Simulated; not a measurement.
**BFH₄OSi···H₂: density, localisation and related maps**

Input file:

```
crystal:
  periodic: [false, false, false]
  atoms:
    - { symbol: B, position_ang: [0.0, 0.0, 0.0] }
    - { symbol: H, position_ang: [0.0, 0.0, 1.54] }
    - { symbol: F, position_ang: [1.1431, 0.0, -0.66] }
    - { symbol: O, position_ang: [-1.2211, 0.0, -0.705] }
    - { symbol: H, position_ang: [-1.7308, -0.8467, -0.4965] }
    - { symbol: Si, position_ang: [0.1008, 2.1328, 0.7095] }
    - { symbol: H, position_ang: [0.6771, 2.1737, 2.0503] }
    - { symbol: H, position_ang: [0.9351, 2.9107, -0.2019] }
    - { symbol: H, position_ang: [-1.2441, 2.7001, 0.741] }
    - { symbol: H, position_ang: [0.0412, 0.871, 1.6809] }
basis:
  gaussian: { orbitals: "6-31G*" }
hamiltonian:
  xc: pbe
  dispersion: d4
relax:
  f_tol: 0.15
  max_steps: 25
  restrain:
    - { distance: [0, 5], at: 1.95, k: 30.0 }
    - { distance: [9, 1], at: 0.66, k: 30.0 }
    - { distance: [0, 1], at: 2.39, k: 30.0 }
    - { distance: [9, 5], at: 2.66, k: 30.0 }
output:
  orbitals: {}
```

Command:

```sh
dft run input.yaml --threads 1 --pin off --max-ram 2048MiB --backend cpu --events-out ev --progress --plain --runs-dir out
```

The fields are those of the run's last geometry, not of the input's.

Not at a stationary point (largest force 1.6 eV/Å).

Method: RKS PBE-D4/6-31G*.

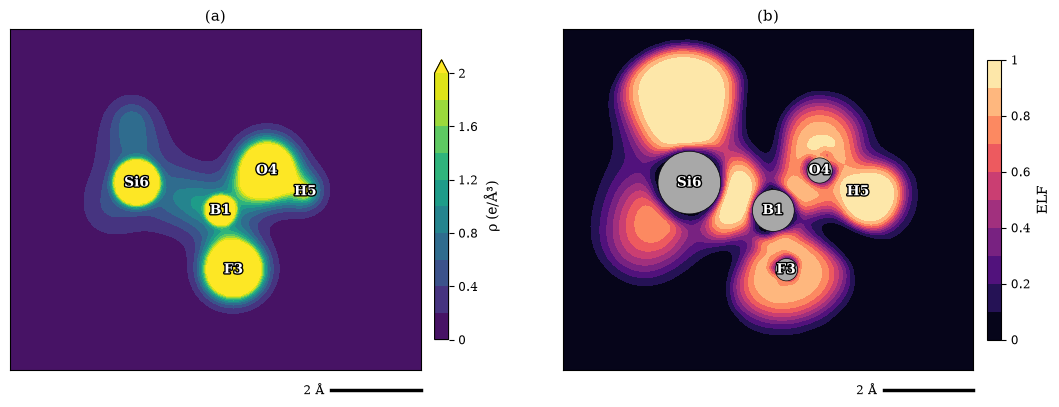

Figure 1. (a) electron density; (b) ELF on the plane of atoms F3, B1 and O4. Grey discs cover the atomic cores in the ELF map.

**What does the map show?**

- Atoms in the plane: B, F, O, H and Si.
- B–F (1.35 Å): the density is about 2 e/Å³ at the midpoint; the ELF peaks at about 0.85 between the atoms, as expected for a shared but strongly polarised pair.
- B–O (1.37 Å): ρ is about 2.1 e/Å³ halfway; the ELF peaks at about 0.90 between the atoms, as expected for a polar covalent bond.
- Si–B (1.98 Å): the density is about 0.85 e/Å³ at the midpoint; the ELF peaks at about 1 between the atoms; a shared electron pair.
- O–H (0.98 Å): ρ at the midpoint is about 3.5 e/Å³; the ELF climbs to about 1 towards the hydrogen, as it does in any bond to H; an ordinary covalent bond to hydrogen.
- The ELF also peaks beside F3 and O4, away from the bonds: lone-pair regions.

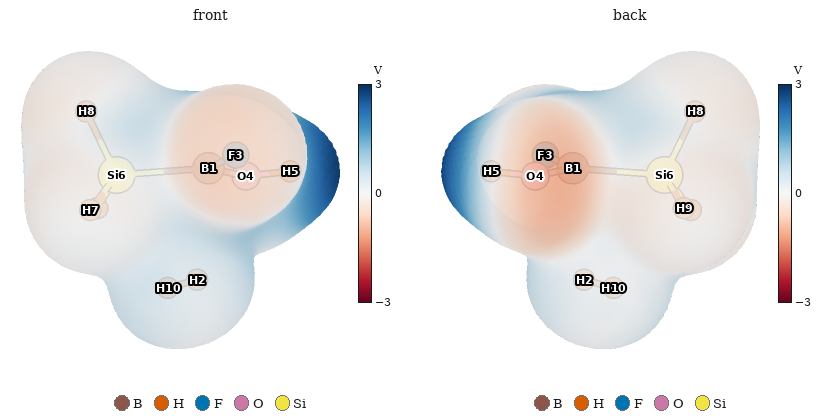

Figure 2. The electrostatic potential painted on the density surface at 0.002 e/bohr³, seen from the front and from behind; red is negative and blue positive.

**Describe the electrostatic potential map.**

The most negative region (about −1.0 V) lies over O4, the most positive (about +2.8 V) over H5. O4 is a likely acceptor of a hydrogen bond.

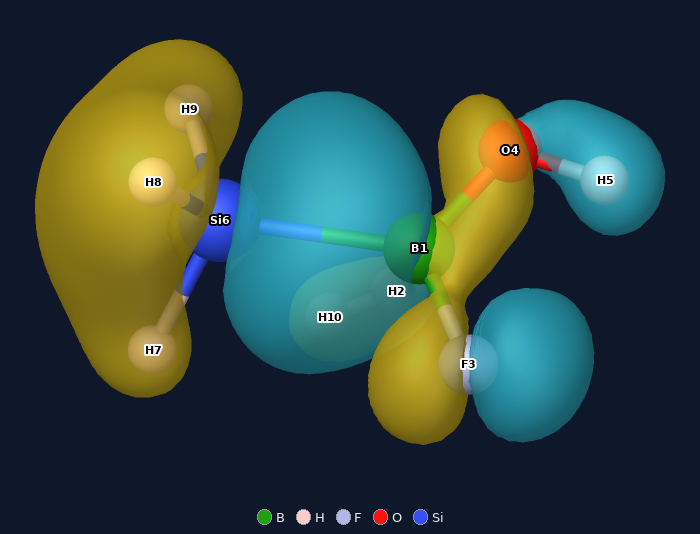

Figure 3. The HOMO at ±0.08 Å⁻³ᐟ² (yellow and cyan are the two phases), seen from one side.

**Where does this orbital lie, and at what energy?**

It lies mainly on Si6 (about 35 %), B1 (about 25 %), F3 (about 15 %) and H8 (about 5 %). Its energy is −7.26 eV.

Run time: the PBE-D4/6-31G* relaxation behind this (10 atoms in its input) took 45 s on one thread of Arm Neoverse V1, with a peak memory of 0.14 GiB. The host was shared, so the time is rough. The program was a development build.
